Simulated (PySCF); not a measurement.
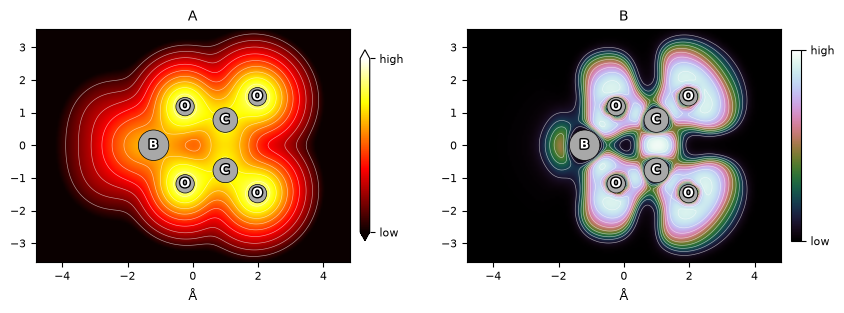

C4H6BO4 (SMILES C[B-]1(C)OC(=O)C(=O)O1) (charge −1): 2 fields on the plane of atoms O6, C5 and C7, with unlabelled colour scales. Grey discs cover the atomic cores.

Geometry: GFN2-xTB.

Method: PySCF 2.14.0, PBE0/def2-SVPD, SCF density, gas phase.

Question: The panels show electron density and electron localisation function in some order. Assign them.

Answer: Panel A: electron density. Panel B: electron localisation function. From the grid: C–O (1.22 Å): ρ at the midpoint is about 3.3 e/Å³; the ELF peaks at about 0.85 between the atoms (a short, multiple covalent bond). B–O (1.53 Å): the density is about 1.4 e/Å³ at the midpoint; the ELF peaks at about 0.90 between the atoms (a polar covalent bond).

The TDDFT PBE0/def2-SVPD run behind this (15 atoms in its input) took 41 s of wall time on one thread of Arm Neoverse V2, with a peak memory of 0.91 GiB. The host was shared with other jobs, which can slow a run.
